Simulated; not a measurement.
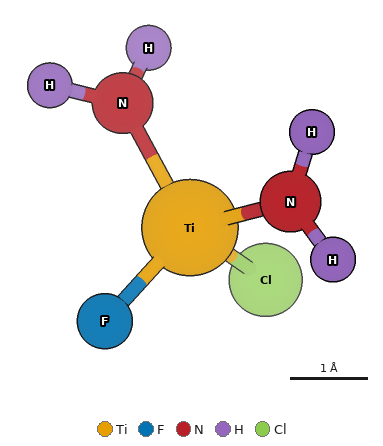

Fig. 1: The starting structure (ball-and-stick view, seen at a tilt). Sticks mark near contacts. Bond lengths as drawn: Cl–Ti 2.23 Å, F–Ti 1.76 Å, H–N 1.02 to 1.03 Å and N–Ti 1.86 to 1.87 Å.

**Molecular dynamics of TiN₂H₄ClF (part 1 of 4)**

System: TiN₂H₄ClF.
Method: RKS PBE/def2-SVP.

It belongs to a series of runs on one base structure; here: dynamics from the start.

Input file
```yaml
crystal:
  periodic: [false, false, false]
  atoms:
    - { symbol: Ti, position_ang: [0.015811, 0.030641, 0.001694] }
    - { symbol: F, position_ang: [0.159674, 0.033235, 1.756695] }
    - { symbol: "N", position_ang: [1.733721, 0.008587, -0.740049] }
    - { symbol: H, position_ang: [2.433763, -0.694335, -0.471693] }
    - { symbol: H, position_ang: [2.123916, 0.647128, -1.439665] }
    - { symbol: "N", position_ang: [-0.79507, 1.595, -0.608681] }
    - { symbol: H, position_ang: [-1.274232, 1.670206, -1.513886] }
    - { symbol: H, position_ang: [-0.972704, 2.43381, -0.043386] }
    - { symbol: Cl, position_ang: [-1.124481, -1.749673, -0.722329] }
basis:
  gaussian: { orbitals: def2-SVP }
hamiltonian:
  xc: pbe
md:
  timestep: 0.5
  n_steps: 166
  ensemble: nvt_nose_hoover
  temperature: 400.0
  initial_velocities: maxwell_boltzmann
  seed: 831549
```

Run on 4 threads of Arm Neoverse V2, 24 GiB of memory available, shared host.

Launch command:
```bash
dft run input.yaml --threads 4 --pin off --max-ram 5120MiB --backend cpu --events-out ev --progress --plain --runs-dir out
```

What the program printed
```
Engine: dft, aarch64-unknown-linux-gnu
Functional definition: PBE
  parameter kappa = 0.804
  parameter beta = 0.06672455060314922
  exchange = pbe_x(kappa = kappa, mu = beta*pi^2/3)
  correlation = pbe_c(beta = beta)
1299 factors; their error is unknown
mean field evaluation 1: about -41359.0950 eV, gradient 9.6e1 eV
mean field evaluation 2: about -41035.8640 eV, gradient 3.8e2 eV
mean field evaluation 4: about -41355.6769 eV, gradient 1.1e2 eV
mean field evaluation 8: about -41377.5893 eV, gradient 1.8e0 eV
mean field evaluation 16: about -41377.5437 eV, gradient 3.3e-4 eV
mean field -41377.54370314 eV, -1520.5966843839 hartree, gradient 5.9e-5 eV, S^2 0.000000; 0 other end points of the search recorded, 0 dependent functions left out
the calculation of the forces begins
reference -41377.54380730 eV, -1520.5966882116 hartree; 33, 33 occupied and 78, 78 virtual orbitals, 1299 factors
md step     0: t =     0.00 fs  T =   400.0 K  F+E_penalty+E_count = -41377.54370314 eV  E_kin = 0.361928 eV  conserved = -41377.18177514 eV  (31 SCF iters)
these checks for a lower state are left out or cut short: starts, cluster_reference, orbital_swaps, neighbouring_geometries, increment
1299 factors; their error is unknown
mean field -41377.52572725 eV, -1520.5960237823 hartree, gradient 1.4e-5 eV, S^2 0.000000; 0 other end points of the search recorded, 0 dependent functions left out
the calculation of the forces begins
reference -41377.52583139 eV, -1520.5960276094 hartree; 33, 33 occupied and 78, 78 virtual orbitals, 1299 factors
md step     1: t =     0.50 fs  T =   380.6 K  F+E_penalty+E_count = -41377.52572725 eV  E_kin = 0.344416 eV  conserved = -41377.18131117 eV  (34 SCF iters)
[... from here on the SCF iterations and repeated set-up lines of each step are left out, up to the last step ...]
md step     2: t =     1.00 fs  T =   330.6 K  F+E_penalty+E_count = -41377.47914254 eV  E_kin = 0.299094 eV  conserved = -41377.18004931 eV  (34 SCF iters)
md step     3: t =     1.50 fs  T =   271.1 K  F+E_penalty+E_count = -41377.42379434 eV  E_kin = 0.245314 eV  conserved = -41377.17848504 eV  (34 SCF iters)
md step     4: t =     2.00 fs  T =   228.3 K  F+E_penalty+E_count = -41377.38394555 eV  E_kin = 0.206567 eV  conserved = -41377.17738915 eV  (34 SCF iters)
md step     5: t =     2.50 fs  T =   220.1 K  F+E_penalty+E_count = -41377.37647229 eV  E_kin = 0.199144 eV  conserved = -41377.17734895 eV  (33 SCF iters)
md step     6: t =     3.00 fs  T =   247.4 K  F+E_penalty+E_count = -41377.40213178 eV  E_kin = 0.223885 eV  conserved = -41377.17828178 eV  (34 SCF iters)
md step     7: t =     3.50 fs  T =   295.3 K  F+E_penalty+E_count = -41377.44664892 eV  E_kin = 0.267149 eV  conserved = -41377.17955691 eV  (34 SCF iters)
md step     8: t =     4.00 fs  T =   342.0 K  F+E_penalty+E_count = -41377.48994389 eV  E_kin = 0.309456 eV  conserved = -41377.18057518 eV  (34 SCF iters)
md step     9: t =     4.50 fs  T =   369.6 K  F+E_penalty+E_count = -41377.51540909 eV  E_kin = 0.334434 eV  conserved = -41377.18109756 eV  (34 SCF iters)
md step    10: t =     5.00 fs  T =   368.3 K  F+E_penalty+E_count = -41377.51422807 eV  E_kin = 0.333271 eV  conserved = -41377.18111800 eV  (34 SCF iters)
md step    11: t =     5.50 fs  T =   337.8 K  F+E_penalty+E_count = -41377.48604461 eV  E_kin = 0.305609 eV  conserved = -41377.18063480 eV  (34 SCF iters)
md step    12: t =     6.00 fs  T =   286.9 K  F+E_penalty+E_count = -41377.43901090 eV  E_kin = 0.259603 eV  conserved = -41377.17964292 eV  (34 SCF iters)
md step    13: t =     6.50 fs  T =   233.4 K  F+E_penalty+E_count = -41377.38931439 eV  E_kin = 0.211222 eV  conserved = -41377.17835996 eV  (34 SCF iters)
md step    14: t =     7.00 fs  T =   199.0 K  F+E_penalty+E_count = -41377.35717731 eV  E_kin = 0.180103 eV  conserved = -41377.17737387 eV  (34 SCF iters)
md step    15: t =     7.50 fs  T =   199.7 K  F+E_penalty+E_count = -41377.35770982 eV  E_kin = 0.180703 eV  conserved = -41377.17734029 eV  (33 SCF iters)
md step    16: t =     8.00 fs  T =   235.7 K  F+E_penalty+E_count = -41377.39129833 eV  E_kin = 0.213286 eV  conserved = -41377.17838699 eV  (34 SCF iters)
md step    17: t =     8.50 fs  T =   289.9 K  F+E_penalty+E_count = -41377.44185843 eV  E_kin = 0.262341 eV  conserved = -41377.17994742 eV  (34 SCF iters)
md step    18: t =     9.00 fs  T =   336.5 K  F+E_penalty+E_count = -41377.48524022 eV  E_kin = 0.304503 eV  conserved = -41377.18123713 eV  (32 SCF iters)
md step    19: t =     9.50 fs  T =   353.7 K  F+E_penalty+E_count = -41377.50120235 eV  E_kin = 0.320041 eV  conserved = -41377.18173984 eV  (34 SCF iters)
md step    20: t =    10.00 fs  T =   332.8 K  F+E_penalty+E_count = -41377.48175564 eV  E_kin = 0.301119 eV  conserved = -41377.18129633 eV  (34 SCF iters)
md step    21: t =    10.50 fs  T =   281.4 K  F+E_penalty+E_count = -41377.43391086 eV  E_kin = 0.254598 eV  conserved = -41377.18004758 eV  (34 SCF iters)
md step    22: t =    11.00 fs  T =   220.6 K  F+E_penalty+E_count = -41377.37724921 eV  E_kin = 0.199562 eV  conserved = -41377.17848607 eV  (34 SCF iters)
md step    23: t =    11.50 fs  T =   176.2 K  F+E_penalty+E_count = -41377.33592831 eV  E_kin = 0.159392 eV  conserved = -41377.17738966 eV  (34 SCF iters)
md step    24: t =    12.00 fs  T =   166.1 K  F+E_penalty+E_count = -41377.32678417 eV  E_kin = 0.150335 eV  conserved = -41377.17735478 eV  (33 SCF iters)
md step    25: t =    12.50 fs  T =   191.4 K  F+E_penalty+E_count = -41377.35048373 eV  E_kin = 0.173154 eV  conserved = -41377.17829448 eV  (34 SCF iters)
md step    26: t =    13.00 fs  T =   236.7 K  F+E_penalty+E_count = -41377.39267579 eV  E_kin = 0.214153 eV  conserved = -41377.17956218 eV  (34 SCF iters)
md step    27: t =    13.50 fs  T =   280.7 K  F+E_penalty+E_count = -41377.43343433 eV  E_kin = 0.254020 eV  conserved = -41377.18055075 eV  (34 SCF iters)
md step    28: t =    14.00 fs  T =   306.0 K  F+E_penalty+E_count = -41377.45663805 eV  E_kin = 0.276854 eV  conserved = -41377.18103253 eV  (34 SCF iters)
md step    29: t =    14.50 fs  T =   303.3 K  F+E_penalty+E_count = -41377.45411165 eV  E_kin = 0.274455 eV  conserved = -41377.18102638 eV  (34 SCF iters)
md step    30: t =    15.00 fs  T =   272.8 K  F+E_penalty+E_count = -41377.42591973 eV  E_kin = 0.246854 eV  conserved = -41377.18055311 eV  (34 SCF iters)
md step    31: t =    15.50 fs  T =   223.3 K  F+E_penalty+E_count = -41377.38007971 eV  E_kin = 0.202060 eV  conserved = -41377.17961160 eV  (34 SCF iters)
md step    32: t =    16.00 fs  T =   171.7 K  F+E_penalty+E_count = -41377.33204686 eV  E_kin = 0.155333 eV  conserved = -41377.17839365 eV  (34 SCF iters)
md step    33: t =    16.50 fs  T =   138.6 K  F+E_penalty+E_count = -41377.30109959 eV  E_kin = 0.125406 eV  conserved = -41377.17744598 eV  (34 SCF iters)
md step    34: t =    17.00 fs  T =   139.5 K  F+E_penalty+E_count = -41377.30179376 eV  E_kin = 0.126214 eV  conserved = -41377.17740158 eV  (34 SCF iters)
md step    35: t =    17.50 fs  T =   174.8 K  F+E_penalty+E_count = -41377.33467422 eV  E_kin = 0.158175 eV  conserved = -41377.17840413 eV  (34 SCF iters)
md step    36: t =    18.00 fs  T =   228.1 K  F+E_penalty+E_count = -41377.38431119 eV  E_kin = 0.206410 eV  conserved = -41377.17991727 eV  (34 SCF iters)
md step    37: t =    18.50 fs  T =   274.4 K  F+E_penalty+E_count = -41377.42726617 eV  E_kin = 0.248255 eV  conserved = -41377.18117142 eV  (32 SCF iters)
md step    38: t =    19.00 fs  T =   292.3 K  F+E_penalty+E_count = -41377.44381339 eV  E_kin = 0.264487 eV  conserved = -41377.18165338 eV  (34 SCF iters)
md step    39: t =    19.50 fs  T =   273.5 K  F+E_penalty+E_count = -41377.42621355 eV  E_kin = 0.247502 eV  conserved = -41377.18120924 eV  (34 SCF iters)
md step    40: t =    20.00 fs  T =   225.5 K  F+E_penalty+E_count = -41377.38137880 eV  E_kin = 0.204041 eV  conserved = -41377.17998975 eV  (34 SCF iters)
md step    41: t =    20.50 fs  T =   168.7 K  F+E_penalty+E_count = -41377.32832256 eV  E_kin = 0.152612 eV  conserved = -41377.17848781 eV  (34 SCF iters)
md step    42: t =    21.00 fs  T =   127.8 K  F+E_penalty+E_count = -41377.29020765 eV  E_kin = 0.115626 eV  conserved = -41377.17745702 eV  (34 SCF iters)
md step    43: t =    21.50 fs  T =   119.7 K  F+E_penalty+E_count = -41377.28283938 eV  E_kin = 0.108346 eV  conserved = -41377.17745475 eV  (34 SCF iters)
md step    44: t =    22.00 fs  T =   144.9 K  F+E_penalty+E_count = -41377.30639703 eV  E_kin = 0.131083 eV  conserved = -41377.17837225 eV  (34 SCF iters)
md step    45: t =    22.50 fs  T =   188.4 K  F+E_penalty+E_count = -41377.34690127 eV  E_kin = 0.170511 eV  conserved = -41377.17957465 eV  (34 SCF iters)
md step    46: t =    23.00 fs  T =   230.3 K  F+E_penalty+E_count = -41377.38548309 eV  E_kin = 0.208348 eV  conserved = -41377.18048356 eV  (34 SCF iters)
md step    47: t =    23.50 fs  T =   254.1 K  F+E_penalty+E_count = -41377.40730789 eV  E_kin = 0.229950 eV  conserved = -41377.18089992 eV  (34 SCF iters)
md step    48: t =    24.00 fs  T =   252.1 K  F+E_penalty+E_count = -41377.40524739 eV  E_kin = 0.228131 eV  conserved = -41377.18086645 eV  (34 SCF iters)
md step    49: t =    24.50 fs  T =   224.7 K  F+E_penalty+E_count = -41377.37978118 eV  E_kin = 0.203308 eV  conserved = -41377.18042244 eV  (34 SCF iters)
md step    50: t =    25.00 fs  T =   180.1 K  F+E_penalty+E_count = -41377.33843676 eV  E_kin = 0.162993 eV  conserved = -41377.17956756 eV  (34 SCF iters)
md step    51: t =    25.50 fs  T =   133.8 K  F+E_penalty+E_count = -41377.29530086 eV  E_kin = 0.121102 eV  conserved = -41377.17846057 eV  (34 SCF iters)
md step    52: t =    26.00 fs  T =   104.7 K  F+E_penalty+E_count = -41377.26794433 eV  E_kin = 0.094730 eV  conserved = -41377.17758566 eV  (34 SCF iters)
md step    53: t =    26.50 fs  T =   106.9 K  F+E_penalty+E_count = -41377.26982088 eV  E_kin = 0.096766 eV  conserved = -41377.17752670 eV  (34 SCF iters)
md step    54: t =    27.00 fs  T =   141.3 K  F+E_penalty+E_count = -41377.30168800 eV  E_kin = 0.127844 eV  conserved = -41377.17843803 eV  (33 SCF iters)
md step    55: t =    27.50 fs  T =   192.8 K  F+E_penalty+E_count = -41377.34948789 eV  E_kin = 0.174411 eV  conserved = -41377.17984049 eV  (34 SCF iters)
md step    56: t =    28.00 fs  T =   238.1 K  F+E_penalty+E_count = -41377.39147623 eV  E_kin = 0.215449 eV  conserved = -41377.18101491 eV  (32 SCF iters)
md step    57: t =    28.50 fs  T =   257.4 K  F+E_penalty+E_count = -41377.40915331 eV  E_kin = 0.232933 eV  conserved = -41377.18147030 eV  (33 SCF iters)
md step    58: t =    29.00 fs  T =   242.7 K  F+E_penalty+E_count = -41377.39514914 eV  E_kin = 0.219610 eV  conserved = -41377.18105837 eV  (33 SCF iters)
md step    59: t =    29.50 fs  T =   200.7 K  F+E_penalty+E_count = -41377.35578932 eV  E_kin = 0.181628 eV  conserved = -41377.17992449 eV  (33 SCF iters)
md step    60: t =    30.00 fs  T =   150.4 K  F+E_penalty+E_count = -41377.30867254 eV  E_kin = 0.136100 eV  conserved = -41377.17853211 eV  (34 SCF iters)
md step    61: t =    30.50 fs  T =   114.7 K  F+E_penalty+E_count = -41377.27521531 eV  E_kin = 0.103745 eV  conserved = -41377.17758207 eV  (34 SCF iters)
md step    62: t =    31.00 fs  T =   109.0 K  F+E_penalty+E_count = -41377.26996086 eV  E_kin = 0.098616 eV  conserved = -41377.17758888 eV  (34 SCF iters)
md step    63: t =    31.50 fs  T =   133.6 K  F+E_penalty+E_count = -41377.29295692 eV  E_kin = 0.120905 eV  conserved = -41377.17844422 eV  (34 SCF iters)
md step    64: t =    32.00 fs  T =   174.9 K  F+E_penalty+E_count = -41377.33122138 eV  E_kin = 0.158258 eV  conserved = -41377.17954815 eV  (34 SCF iters)
md step    65: t =    32.50 fs  T =   214.4 K  F+E_penalty+E_count = -41377.36747875 eV  E_kin = 0.193953 eV  conserved = -41377.18035937 eV  (34 SCF iters)
md step    66: t =    33.00 fs  T =   237.5 K  F+E_penalty+E_count = -41377.38848311 eV  E_kin = 0.214905 eV  conserved = -41377.18070575 eV  (34 SCF iters)
md step    67: t =    33.50 fs  T =   237.6 K  F+E_penalty+E_count = -41377.38821736 eV  E_kin = 0.215003 eV  conserved = -41377.18065580 eV  (33 SCF iters)
md step    68: t =    34.00 fs  T =   215.3 K  F+E_penalty+E_count = -41377.36737490 eV  E_kin = 0.194850 eV  conserved = -41377.18027081 eV  (34 SCF iters)
md step    69: t =    34.50 fs  T =   177.9 K  F+E_penalty+E_count = -41377.33249578 eV  E_kin = 0.160964 eV  conserved = -41377.17954547 eV  (34 SCF iters)
md step    70: t =    35.00 fs  T =   138.4 K  F+E_penalty+E_count = -41377.29561363 eV  E_kin = 0.125262 eV  conserved = -41377.17858580 eV  (34 SCF iters)
md step    71: t =    35.50 fs  T =   113.5 K  F+E_penalty+E_count = -41377.27202990 eV  E_kin = 0.102654 eV  conserved = -41377.17778924 eV  (34 SCF iters)
md step    72: t =    36.00 fs  T =   115.9 K  F+E_penalty+E_count = -41377.27400473 eV  E_kin = 0.104900 eV  conserved = -41377.17768597 eV  (34 SCF iters)
md step    73: t =    36.50 fs  T =   147.3 K  F+E_penalty+E_count = -41377.30296004 eV  E_kin = 0.133277 eV  conserved = -41377.17846042 eV  (34 SCF iters)
md step    74: t =    37.00 fs  T =   194.8 K  F+E_penalty+E_count = -41377.34692448 eV  E_kin = 0.176248 eV  conserved = -41377.17971479 eV  (34 SCF iters)
md step    75: t =    37.50 fs  T =   237.7 K  F+E_penalty+E_count = -41377.38645390 eV  E_kin = 0.215034 eV  conserved = -41377.18079322 eV  (32 SCF iters)
md step    76: t =    38.00 fs  T =   257.6 K  F+E_penalty+E_count = -41377.40455266 eV  E_kin = 0.233083 eV  conserved = -41377.18123206 eV  (33 SCF iters)
md step    77: t =    38.50 fs  T =   246.8 K  F+E_penalty+E_count = -41377.39406963 eV  E_kin = 0.223339 eV  conserved = -41377.18089330 eV  (32 SCF iters)
md step    78: t =    39.00 fs  T =   210.8 K  F+E_penalty+E_count = -41377.36012170 eV  E_kin = 0.190747 eV  conserved = -41377.17990582 eV  (33 SCF iters)
md step    79: t =    39.50 fs  T =   166.0 K  F+E_penalty+E_count = -41377.31799477 eV  E_kin = 0.150166 eV  conserved = -41377.17866747 eV  (33 SCF iters)
md step    80: t =    40.00 fs  T =   132.7 K  F+E_penalty+E_count = -41377.28673080 eV  E_kin = 0.120030 eV  conserved = -41377.17778822 eV  (33 SCF iters)
md step    81: t =    40.50 fs  T =   125.3 K  F+E_penalty+E_count = -41377.27978543 eV  E_kin = 0.113348 eV  conserved = -41377.17774372 eV  (34 SCF iters)
md step    82: t =    41.00 fs  T =   144.8 K  F+E_penalty+E_count = -41377.29796934 eV  E_kin = 0.131034 eV  conserved = -41377.17847560 eV  (34 SCF iters)
md step    83: t =    41.50 fs  T =   179.7 K  F+E_penalty+E_count = -41377.33021258 eV  E_kin = 0.162579 eV  conserved = -41377.17945960 eV  (34 SCF iters)
md step    84: t =    42.00 fs  T =   213.5 K  F+E_penalty+E_count = -41377.36117801 eV  E_kin = 0.193167 eV  conserved = -41377.18018827 eV  (34 SCF iters)
md step    85: t =    42.50 fs  T =   233.3 K  F+E_penalty+E_count = -41377.37899075 eV  E_kin = 0.211083 eV  conserved = -41377.18049065 eV  (34 SCF iters)
md step    86: t =    43.00 fs  T =   233.1 K  F+E_penalty+E_count = -41377.37832602 eV  E_kin = 0.210894 eV  conserved = -41377.18044291 eV  (33 SCF iters)
md step    87: t =    43.50 fs  T =   213.4 K  F+E_penalty+E_count = -41377.35975287 eV  E_kin = 0.193053 eV  conserved = -41377.18012599 eV  (34 SCF iters)
md step    88: t =    44.00 fs  T =   180.0 K  F+E_penalty+E_count = -41377.32861992 eV  E_kin = 0.162879 eV  conserved = -41377.17953662 eV  (34 SCF iters)
md step    89: t =    44.50 fs  T =   143.8 K  F+E_penalty+E_count = -41377.29475217 eV  E_kin = 0.130124 eV  conserved = -41377.17873354 eV  (34 SCF iters)
md step    90: t =    45.00 fs  T =   118.6 K  F+E_penalty+E_count = -41377.27100170 eV  E_kin = 0.107338 eV  conserved = -41377.17802437 eV  (34 SCF iters)
md step    91: t =    45.50 fs  T =   116.1 K  F+E_penalty+E_count = -41377.26829819 eV  E_kin = 0.105023 eV  conserved = -41377.17786798 eV  (34 SCF iters)
md step    92: t =    46.00 fs  T =   138.4 K  F+E_penalty+E_count = -41377.28888538 eV  E_kin = 0.125270 eV  conserved = -41377.17846388 eV  (34 SCF iters)
md step    93: t =    46.50 fs  T =   175.9 K  F+E_penalty+E_count = -41377.32353056 eV  E_kin = 0.159195 eV  conserved = -41377.17950615 eV  (34 SCF iters)
md step    94: t =    47.00 fs  T =   211.3 K  F+E_penalty+E_count = -41377.35606727 eV  E_kin = 0.191202 eV  conserved = -41377.18043849 eV  (34 SCF iters)
md step    95: t =    47.50 fs  T =   228.7 K  F+E_penalty+E_count = -41377.37176543 eV  E_kin = 0.206937 eV  conserved = -41377.18086334 eV  (32 SCF iters)
md step    96: t =    48.00 fs  T =   220.5 K  F+E_penalty+E_count = -41377.36367075 eV  E_kin = 0.199518 eV  conserved = -41377.18066515 eV  (34 SCF iters)
md step    97: t =    48.50 fs  T =   189.8 K  F+E_penalty+E_count = -41377.33471336 eV  E_kin = 0.171740 eV  conserved = -41377.17992634 eV  (34 SCF iters)
md step    98: t =    49.00 fs  T =   149.0 K  F+E_penalty+E_count = -41377.29640636 eV  E_kin = 0.134817 eV  conserved = -41377.17891127 eV  (34 SCF iters)
md step    99: t =    49.50 fs  T =   114.9 K  F+E_penalty+E_count = -41377.26446912 eV  E_kin = 0.104001 eV  conserved = -41377.17808148 eV  (33 SCF iters)
```

Time and hardware: the PBE/def2-SVP dynamics run behind this (9 atoms in its input) needed 3.8 min on 4 threads of Arm Neoverse V2. The machine was shared, so the time is rough. The program was a development build.
